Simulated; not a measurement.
# PN (built on the sites of a database entry of SbAs): following an unstable mode, part 2 of 3

Aim: this structure of PN (built on the sites of a database entry of SbAs) is to be tested for unstable modes, and one is followed downhill.

DFT PBEsol, scalar-relativistic, plane waves, PAW.

So far, highest frequency on the path or at a solved wavevector (cm⁻¹): step 2 (the dispersion) 512. Also lowest frequency on the path (cm⁻¹): step 2 -545.

The structure was built from a prototype and need not be the compound's stable phase.

**4. The mode frozen in, largest atomic shift 0.32 Å**

The atoms are moved along the unstable eigenvector, the largest shift by 0.32 Å, with the cell fixed.

input.yaml reads:

```yaml
crystal:
  lattice:
    - [1.5230062315, 0.8793080578, 2.4870027869]
    - [-1.5230062315, 0.8793080578, 2.4870027869]
    - [0.0, -1.7586161155, 2.4870027869]
  atoms:
    - { symbol: P, position: [0.5335936919, 0.5335936919, 0.4664068122] }
    - { symbol: "N", position: [-0.0742859297, -0.0742859297, 0.074284815] }
kpoints:
  mp_grid: { grid: [12, 12, 12] }
hamiltonian:
  xc: pbesol
scf:
  occupations: { method: gaussian, width: 0.02 }
output:
  forces: true
  stress: true
  eigenvalues: true
  write_density: true
  write_potential: true
  elf: true
  volumetric_format: npy
```

The run is started by

```sh
$ dft run input.yaml --threads 4 --pin off --max-ram 7168MiB --backend cpu --events-out ev --progress --plain --runs-dir out
```

Numbers of over 12 decimals in the logs are rounded to 6 here.

Log:

```text
[...]
Crystal: 2 atoms, lattice volume = 19.983 Å³
Basis set: ecut = 420 eV, 387 PW (Γ), exchange–correlation on 48×48×48 points (8 copies of the dense FFT grid, shifted against one another)
Bands: 9, of which v1, the nominal top of the filled ones, is band 5 counted from 1 (4 counted from 0)
Symmetry: 2 space group operations
[...]
atom   1  P     -0.00000000    -0.13481769    -0.09550122
  atom   2  N      0.00000000     0.13481749     0.09550117
  max |Σ_I F_I| component: 2.04e-7 eV/Å
--- Stress (GPa, compression-positive) ---
       19.543674      -0.000000      -0.000000
       -0.000000       9.902892      -6.817813
       -0.000000      -6.817810      14.725497
  P = ⅓ Tr σ = 14.7240 GPa (147.240 kbar)
--- Band table (eV; the first three rows and the last of 476) ---
[...]
[key lines of the parts left out:]
SCF converged after 6 iterations
Free energy (F): -1117.051549 eV
Fermi energy:    12.659421 eV
```

Run time: 3.6 s. Hardware: 4 threads of Arm Neoverse V1, shared host; peak memory 0.41 GiB; 14 s of CPU time.

This step gave:

| Quantity | Value |
| --- | --- |
| pressure | 14.72 GPa |
| gap on the k-mesh | 0 eV |
| energy from the undistorted cell | -201.2 meV/atom |

The energy, extrapolated to zero smearing, is -201.23 meV/atom against the undistorted cell.

The run ends at a pressure of 14.72 GPa, with forces up to 0.17 eV/Å.

**5. Energy along the mode, all amplitudes (two of the runs are shown above)**

An imaginary frequency means negative curvature, so the energy should fall and then rise again as anharmonic terms take over.

This step gave:

```
depth at the lowest point sampled  : 201.2 meV/atom
largest atomic shift at that point : 0.32 Å
```

Energy from the parent against largest atomic shift:

| largest atomic shift (Å) | energy from the parent (meV/atom) |
| --- | --- |
| 0.000 | 0 |
| 0.040 | -8.70 |
| 0.080 | -32.8 |
| 0.140 | -86.9 |
| 0.220 | -161 |
| 0.320 | -201 |
| 0.450 | 3.56 |
| 0.600 | 1517 |

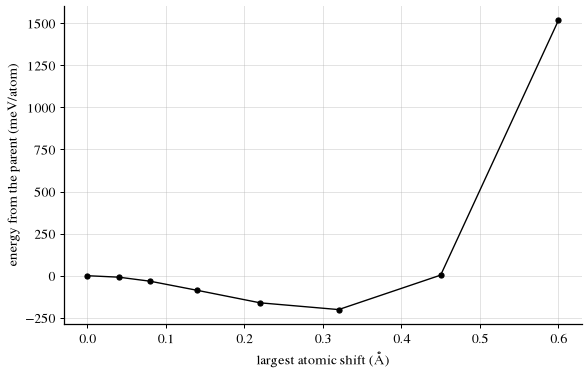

Energy from the parent, plotted against largest atomic shift.

Displacement at unit largest shift by atom:

| atom | x (Å) | y (Å) | z (Å) | size |
| --- | --- | --- | --- | --- |
| P1 | 0.000 | 0.369 | 0.261 | 0.452 |
| N2 | 0.000 | -0.816 | -0.577 | 0.999 |

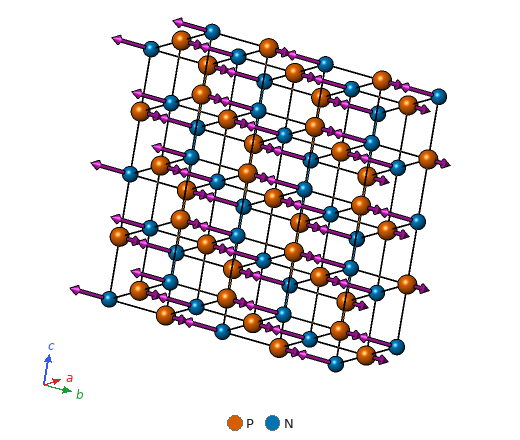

Displacement at unit largest shift as arrows, the longest 0.999 Å. 1×2×2 conventional cells are drawn. Some periodic images of atoms are drawn too.

The lowest of the steps tried is at 0.32 Å, 201 meV/atom below the parent; the bottom of the well need not coincide with a step.

**6. Relaxing from the distorted cell**

Starting from the lowest point found, all atoms and the cell are let go, so that strain and other modes of the same symmetry can join in.

input.yaml: that of step 4 with these lines changed.

```diff
@@ -22 +22,6 @@
   volumetric_format: npy
+relax:
+  adjacent_minimum: "off"
+  f_tol: 0.002
+  max_steps: 120
+  cell: { stress_tol: 0.03 }
```

Log:

```text
[...]
Crystal: 2 atoms, lattice volume = 19.983 Å³
Basis set: ecut = 420 eV, 387 PW (Γ), exchange–correlation on 48×48×48 points (8 copies of the dense FFT grid, shifted against one another)
Bands: 9, of which v1, the nominal top of the filled ones, is band 5 counted from 1 (4 counted from 0)
Symmetry: 2 space group operations
[...]
k-points: 476 of 1728 (time reversal used)
[...]
SCF iter   1: F=—  HF=-1117.052042 eV  |F-HF|=—  |Δ(HF+E_count)|=         —  Δρ=6.50e-3  dr2=6.51e-3  ethr=1.77e-3  ⟨swp⟩=6.4  Hψ=35431  notcnv=0
[...]
SCF iter   6: F=-1117.051549 eV  HF=-1117.051549 eV  |F-HF|=4.55e-12  |Δ(HF+E_count)|=  4.25e-10  Δρ=9.01e-7  dr2=7.59e-11  ethr=3.45e-11  ⟨swp⟩=4.9  Hψ=21161  notcnv=0
SCF 1 converged in 6 iterations: F = -1117.051549 eV  dr2 = 7.59e-11
[...]
relax step   1: F+E_penalty+E_count = -1117.05154925 eV  Δ(F+E_penalty+E_count) = +0.000e0 eV  max|allowed force component| = 1.348e-1 eV/Å  Δτ_max = 0.0000 Å  P = +14.724 GPa  Ω = 19.983 Å³  (6 SCF iters, dr2 threshold 1.00e-7 eV, accepted)
Crystal: 2 atoms, lattice volume = 21.013 Å³
Basis set: ecut = 420 eV, 411 PW (Γ), exchange–correlation on 48×48×48 points (8 copies of the dense FFT grid, shifted against one another)
[...]
SCF iter   6: F=-1117.139052 eV  HF=-1117.139052 eV  |F-HF|=1.32e-11  |Δ(HF+E_count)|=  5.25e-11  Δρ=4.98e-7  dr2=3.05e-11  ethr=3.90e-12  ⟨swp⟩=5.3  Hψ=25538  notcnv=0
SCF 2 converged in 6 iterations: F = -1117.139052 eV  dr2 = 3.05e-11
[...]
relax step   2: F+E_penalty+E_count = -1117.13905160 eV  Δ(F+E_penalty+E_count) = -8.750e-2 eV  max|allowed force component| = 3.069e-1 eV/Å  Δτ_max = 0.0084 Å  P = +4.540 GPa  Ω = 21.013 Å³  energy of the carried Pulay correction = -2.892e-3 eV  (6 SCF iters, dr2 threshold 2.00e-7 eV, accepted)
Crystal: 2 atoms, lattice volume = 21.821 Å³
Basis set: ecut = 420 eV, 427 PW (Γ), exchange–correlation on 48×48×48 points (8 copies of the dense FFT grid, shifted against one another)
[...]
SCF iter   6: F=-1117.157812 eV  HF=-1117.157812 eV  |F-HF|=1.00e-11  |Δ(HF+E_count)|=  3.77e-10  Δρ=4.73e-7  dr2=1.31e-11  ethr=9.65e-12  ⟨swp⟩=5.3  Hψ=25039  notcnv=0
SCF 3 converged in 6 iterations: F = -1117.157812 eV  dr2 = 1.31e-11
relax step   3: F+E_penalty+E_count = -1117.15781235 eV  Δ(F+E_penalty+E_count) = -1.876e-2 eV  max|allowed force component| = 4.406e-1 eV/Å  Δτ_max = 0.0094 Å  P = -0.803 GPa  Ω = 21.821 Å³  energy of the carried Pulay correction = -5.060e-3 eV  (6 SCF iters, dr2 threshold 2.00e-7 eV, accepted)
[... from here on, the SCF cycles and remarks between the steps are left out ...]
relax step   4: F+E_penalty+E_count = -1117.16973877 eV  Δ(F+E_penalty+E_count) = -1.193e-2 eV  max|allowed force component| = 2.309e-1 eV/Å  Δτ_max = 0.0117 Å  P = +0.156 GPa  Ω = 22.026 Å³  energy of the carried Pulay correction = -5.597e-3 eV  (6 SCF iters, dr2 threshold 2.00e-7 eV, accepted)
relax step   5: F+E_penalty+E_count = -1117.17450561 eV  Δ(F+E_penalty+E_count) = -4.767e-3 eV  max|allowed force component| = 2.284e-2 eV/Å  Δτ_max = 0.0148 Å  P = -0.110 GPa  Ω = 22.544 Å³  energy of the carried Pulay correction = -6.933e-3 eV  (6 SCF iters, dr2 threshold 2.00e-7 eV, accepted)
relax step   6: F+E_penalty+E_count = -1117.17448185 eV  Δ(F+E_penalty+E_count) = +2.376e-5 eV  max|allowed force component| = 4.384e-2 eV/Å  Δτ_max = 0.0033 Å  P = +0.353 GPa  Ω = 22.527 Å³  energy of the carried Pulay correction = -6.890e-3 eV  (6 SCF iters, dr2 threshold 1.83e-7 eV, rejected (line search))
relax step   7: F+E_penalty+E_count = -1117.17458533 eV  Δ(F+E_penalty+E_count) = -7.972e-5 eV  max|allowed force component| = 5.461e-3 eV/Å  Δτ_max = 0.0015 Å  P = -0.029 GPa  Ω = 22.549 Å³  energy of the carried Pulay correction = -6.944e-3 eV  (6 SCF iters, accepted)
relax step   8: F+E_penalty+E_count = -1117.17478581 eV  Δ(F+E_penalty+E_count) = -2.005e-4 eV  max|allowed force component| = 2.653e-2 eV/Å  Δτ_max = 0.0043 Å  P = +0.128 GPa  Ω = 22.528 Å³  energy of the carried Pulay correction = -6.893e-3 eV  (6 SCF iters, accepted)
relax step   9: F+E_penalty+E_count = -1117.17745362 eV  Δ(F+E_penalty+E_count) = -2.668e-3 eV  max|allowed force component| = 8.532e-2 eV/Å  Δτ_max = 0.0160 Å  P = +0.089 GPa  Ω = 22.514 Å³  energy of the carried Pulay correction = -6.855e-3 eV  (6 SCF iters, dr2 threshold 1.47e-7 eV, accepted)
relax step  10: F+E_penalty+E_count = -1117.23460389 eV  Δ(F+E_penalty+E_count) = -5.715e-2 eV  max|allowed force component| = 4.749e-1 eV/Å  Δτ_max = 0.0742 Å  P = +1.214 GPa  Ω = 22.131 Å³  energy of the carried Pulay correction = -5.871e-3 eV  (6 SCF iters, dr2 threshold 2.00e-7 eV, accepted)
relax step  11: F+E_penalty+E_count = -1117.34525748 eV  Δ(F+E_penalty+E_count) = -1.107e-1 eV  max|allowed force component| = 1.104e0 eV/Å  Δτ_max = 0.1143 Å  P = +6.055 GPa  Ω = 21.413 Å³  energy of the carried Pulay correction = -3.976e-3 eV  (6 SCF iters, dr2 threshold 2.00e-7 eV, accepted)
relax step  12: F+E_penalty+E_count = -1117.49514682 eV  Δ(F+E_penalty+E_count) = -1.499e-1 eV  max|allowed force component| = 2.768e-1 eV/Å  Δτ_max = 0.0720 Å  P = +2.955 GPa  Ω = 21.054 Å³  energy of the carried Pulay correction = -3.003e-3 eV  (6 SCF iters, dr2 threshold 2.00e-7 eV, accepted)
relax step  13: F+E_penalty+E_count = -1117.55415504 eV  Δ(F+E_penalty+E_count) = -5.901e-2 eV  max|allowed force component| = 4.138e-1 eV/Å  Δτ_max = 0.0124 Å  P = -2.031 GPa  Ω = 21.444 Å³  energy of the carried Pulay correction = -4.059e-3 eV  (6 SCF iters, dr2 threshold 2.00e-7 eV, accepted)
relax step  14: F+E_penalty+E_count = -1117.57741443 eV  Δ(F+E_penalty+E_count) = -2.326e-2 eV  max|allowed force component| = 7.046e-1 eV/Å  Δτ_max = 0.0315 Å  P = +0.935 GPa  Ω = 21.526 Å³  energy of the carried Pulay correction = -4.278e-3 eV  (6 SCF iters, dr2 threshold 2.00e-7 eV, accepted)
relax step  15: F+E_penalty+E_count = -1117.59050937 eV  Δ(F+E_penalty+E_count) = -1.309e-2 eV  max|allowed force component| = 1.517e-1 eV/Å  Δτ_max = 0.0330 Å  P = +6.924 GPa  Ω = 20.756 Å³  energy of the carried Pulay correction = -2.182e-3 eV  (6 SCF iters, dr2 threshold 2.00e-7 eV, accepted)
relax step  16: F+E_penalty+E_count = -1117.59643309 eV  Δ(F+E_penalty+E_count) = -5.924e-3 eV  max|allowed force component| = 6.923e-1 eV/Å  Δτ_max = 0.0376 Å  P = -5.007 GPa  Ω = 22.164 Å³  energy of the carried Pulay correction = -5.957e-3 eV  (6 SCF iters, dr2 threshold 2.00e-7 eV, accepted)
[...]
relax step  35: F+E_penalty+E_count = -1118.10315067 eV  Δ(F+E_penalty+E_count) = +9.162e-4 eV  max|allowed force component| = 5.374e-4 eV/Å  Δτ_max = 0.0035 Å  P = -0.003 GPa  Ω = 27.212 Å³  energy of the carried Pulay correction = -9.980e-3 eV  (5 SCF iters, dr2 threshold 2.00e-7 eV, accepted)
relax step  36: F+E_penalty+E_count = -1118.10302525 eV  Δ(F+E_penalty+E_count) = +1.254e-4 eV  max|allowed force component| = 3.547e-4 eV/Å  Δτ_max = 0.0002 Å  P = +0.003 GPa  Ω = 27.236 Å³  energy of the carried Pulay correction = -1.011e-2 eV  (5 SCF iters, dr2 threshold 7.16e-9 eV, accepted)
relax step  37: F+E_penalty+E_count = -1118.12138612 eV  Δ(F+E_penalty+E_count) = -1.836e-2 eV  max|allowed force component| = 7.159e-3 eV/Å  Δτ_max = 0.0000 Å  P = +0.379 GPa  Ω = 27.236 Å³  stress off target by 1.29e0 GPa  SCF on the basis re-selected at this cell (its energy is not comparable with the rows above)  (7 SCF iters)
relax step  38: F+E_penalty+E_count = -1118.12386731 eV  Δ(F+E_penalty+E_count) = -2.481e-3 eV  max|allowed force component| = 7.967e-3 eV/Å  Δτ_max = 0.0070 Å  P = +0.230 GPa  Ω = 27.974 Å³  energy of the carried Pulay correction = -2.056e-3 eV  (6 SCF iters, dr2 threshold 2.00e-7 eV, accepted)
relax step  39: F+E_penalty+E_count = -1118.12313869 eV  Δ(F+E_penalty+E_count) = +7.286e-4 eV  max|allowed force component| = 1.788e-2 eV/Å  Δτ_max = 0.0056 Å  P = +0.098 GPa  Ω = 28.602 Å³  energy of the carried Pulay correction = -4.121e-3 eV  (6 SCF iters, dr2 threshold 2.00e-7 eV, accepted)
relax step  40: F+E_penalty+E_count = -1118.12289286 eV  Δ(F+E_penalty+E_count) = +2.458e-4 eV  max|allowed force component| = 2.963e-2 eV/Å  Δτ_max = 0.0003 Å  P = -0.056 GPa  Ω = 28.672 Å³  energy of the carried Pulay correction = -4.372e-3 eV  (5 SCF iters, dr2 threshold 7.02e-8 eV, accepted)
relax step  41: F+E_penalty+E_count = -1118.12283041 eV  Δ(F+E_penalty+E_count) = +6.246e-5 eV  max|allowed force component| = 6.852e-5 eV/Å  Δτ_max = 0.0006 Å  P = -0.000 GPa  Ω = 28.697 Å³  energy of the carried Pulay correction = -4.460e-3 eV  (5 SCF iters, dr2 threshold 5.49e-8 eV, accepted)
relax step  42: F+E_penalty+E_count = -1118.12898835 eV  Δ(F+E_penalty+E_count) = -6.158e-3 eV  max|allowed force component| = 2.315e-3 eV/Å  Δτ_max = 0.0000 Å  P = +0.113 GPa  Ω = 28.697 Å³  stress off target by 4.13e-1 GPa  SCF on the basis re-selected at this cell (its energy is not comparable with the rows above)  (7 SCF iters)
relax step  43: F+E_penalty+E_count = -1118.12860195 eV  Δ(F+E_penalty+E_count) = +3.864e-4 eV  max|allowed force component| = 6.042e-3 eV/Å  Δτ_max = 0.0044 Å  P = +0.071 GPa  Ω = 29.216 Å³  energy of the carried Pulay correction = -1.335e-3 eV  (5 SCF iters, dr2 threshold 2.00e-7 eV, accepted)
relax step  44: F+E_penalty+E_count = -1118.12791671 eV  Δ(F+E_penalty+E_count) = +6.852e-4 eV  max|allowed force component| = 4.632e-3 eV/Å  Δτ_max = 0.0023 Å  P = +0.016 GPa  Ω = 29.512 Å³  energy of the carried Pulay correction = -2.174e-3 eV  (6 SCF iters, dr2 threshold 8.38e-8 eV, accepted)
relax step  45: F+E_penalty+E_count = -1118.12788553 eV  Δ(F+E_penalty+E_count) = +3.118e-5 eV  max|allowed force component| = 4.489e-5 eV/Å  Δτ_max = 0.0001 Å  P = +0.002 GPa  Ω = 29.523 Å³  energy of the carried Pulay correction = -2.207e-3 eV  (5 SCF iters, dr2 threshold 2.79e-9 eV, accepted)
relax step  46: F+E_penalty+E_count = -1118.13048797 eV  Δ(F+E_penalty+E_count) = -2.602e-3 eV  max|allowed force component| = 8.497e-4 eV/Å  Δτ_max = 0.0000 Å  P = +0.042 GPa  Ω = 29.523 Å³  stress off target by 1.66e-1 GPa  SCF on the basis re-selected at this cell (its energy is not comparable with the rows above)  (6 SCF iters)
relax step  47: F+E_penalty+E_count = -1118.12984086 eV  Δ(F+E_penalty+E_count) = +6.471e-4 eV  max|allowed force component| = 2.919e-3 eV/Å  Δτ_max = 0.0029 Å  P = +0.029 GPa  Ω = 29.882 Å³  energy of the carried Pulay correction = -8.828e-4 eV  (5 SCF iters, dr2 threshold 6.89e-8 eV, accepted)
relax step  48: F+E_penalty+E_count = -1118.12959120 eV  Δ(F+E_penalty+E_count) = +2.497e-4 eV  max|allowed force component| = 9.014e-4 eV/Å  Δτ_max = 0.0007 Å  P = +0.002 GPa  Ω = 29.984 Å³  energy of the carried Pulay correction = -1.145e-3 eV  (6 SCF iters, dr2 threshold 7.28e-9 eV, accepted)
relax step  49: F+E_penalty+E_count = -1118.13085244 eV  Δ(F+E_penalty+E_count) = -1.261e-3 eV  max|allowed force component| = 5.544e-4 eV/Å  Δτ_max = 0.0000 Å  P = +0.020 GPa  Ω = 29.984 Å³  stress off target by 8.25e-2 GPa  SCF on the basis re-selected at this cell (its energy is not comparable with the rows above)  (6 SCF iters)
relax step  50: F+E_penalty+E_count = -1118.13037501 eV  Δ(F+E_penalty+E_count) = +4.774e-4 eV  max|allowed force component| = 1.595e-3 eV/Å  Δτ_max = 0.0017 Å  P = +0.006 GPa  Ω = 30.210 Å³  energy of the carried Pulay correction = -5.417e-4 eV  (6 SCF iters, dr2 threshold 1.70e-8 eV, accepted)
relax step  51: F+E_penalty+E_count = -1118.13029105 eV  Δ(F+E_penalty+E_count) = +8.396e-5 eV  max|allowed force component| = 3.738e-4 eV/Å  Δτ_max = 0.0003 Å  P = +0.001 GPa  Ω = 30.245 Å³  energy of the carried Pulay correction = -6.269e-4 eV  (7 SCF iters, accepted)
relax step  52: F+E_penalty+E_count = -1118.13095277 eV  Δ(F+E_penalty+E_count) = -6.617e-4 eV  max|allowed force component| = 4.208e-4 eV/Å  Δτ_max = 0.0000 Å  P = +0.010 GPa  Ω = 30.245 Å³  stress off target by 4.02e-2 GPa  SCF on the basis re-selected at this cell (its energy is not comparable with the rows above)  (6 SCF iters)
relax step  53: F+E_penalty+E_count = -1118.13065458 eV  Δ(F+E_penalty+E_count) = +2.982e-4 eV  max|allowed force component| = 4.914e-4 eV/Å  Δτ_max = 0.0010 Å  P = +0.001 GPa  Ω = 30.379 Å³  energy of the carried Pulay correction = -3.167e-4 eV  (6 SCF iters, dr2 threshold 4.04e-9 eV, accepted)
relax step  54: F+E_penalty+E_count = -1118.13062388 eV  Δ(F+E_penalty+E_count) = +3.070e-5 eV  max|allowed force component| = 3.998e-4 eV/Å  Δτ_max = 0.0001 Å  P = +0.000 GPa  Ω = 30.392 Å³  energy of the carried Pulay correction = -3.476e-4 eV  (6 SCF iters, accepted)
[...]
SCF iter   5: F=-1118.130985 eV  HF=-1118.130985 eV  |F-HF|=2.96e-12  |Δ(HF+E_count)|=  3.27e-10  Δρ=1.51e-7  dr2=4.34e-12  ethr=1.00e-12  ⟨swp⟩=5.9  Hψ=27412  notcnv=0
SCF 55 converged in 5 iterations: F = -1118.130985 eV  dr2 = 4.34e-12
relax step  55: F+E_penalty+E_count = -1118.13098510 eV  Δ(F+E_penalty+E_count) = -3.612e-4 eV  max|allowed force component| = 3.649e-4 eV/Å  Δτ_max = 0.0000 Å  P = +0.005 GPa  Ω = 30.392 Å³  stress off target by 2.11e-2 GPa  SCF on the basis re-selected at this cell (its energy is not comparable with the rows above)  (5 SCF iters)
[...]
SCF converged after 5 iterations
Free energy (F): -1118.130985 eV
[...]
Internal energy: -1118.130985 eV  (E = F + TS)
E sigma→0 (E₀):  -1118.130985 eV
Fermi energy:    5.472261 eV
[...]
--- Forces (eV/Å), atoms counted from 1 ---
  atom   1  P      0.00000000     0.00017991     0.00036501
  atom   2  N      0.00000000    -0.00018051    -0.00036481
  max |Σ_I F_I| component: 6.00e-7 eV/Å
--- Stress (GPa, compression-positive) ---
       -0.001709       0.000000       0.000000
        0.000000       0.017130      -0.009362
        0.000000      -0.009364      -0.000696
  P = ⅓ Tr σ = 0.0049 GPa (0.049 kbar)
--- Band table (eV; the first three rows and the last of 476) ---
[...]
--- Relaxed structure (47 steps of the walk, 46 accepted, 8 SCFs on fresh bases) ---
  F+E_penalty+E_count = -1118.13098510 eV   max|allowed force component| = 3.649e-4 eV/Å   (the final SCF, on the basis selected at the relaxed cell)
  cell:  # Å, volume = 30.3922 Å³
    - [1.349738, 0.776246, 2.205216]
    - [-1.349738, 0.776246, 2.205216]
    - [-2.1703607387935503e-16, -4.021845, 3.078283]
  atoms:
    - { symbol: P, position: [0.532682, 0.532682, 0.360691] }
    - { symbol: N, position: [-0.073375, -0.073375, 0.180001] }
```

Wall time 3.7 min (4 threads); peak memory 0.54 GiB; 14 min of CPU time.

(Continued in part 3 of 3.)

[Logs are printed without paths, hosts, clocks, repeated set-up lines and the standing remarks that a program may print on its own settings, such as how far it seeks lower states.]

[Hosts, paths, dates, database ids (printed as entryN), source tags and the programs' standing remarks are cut or masked in the printed files.]
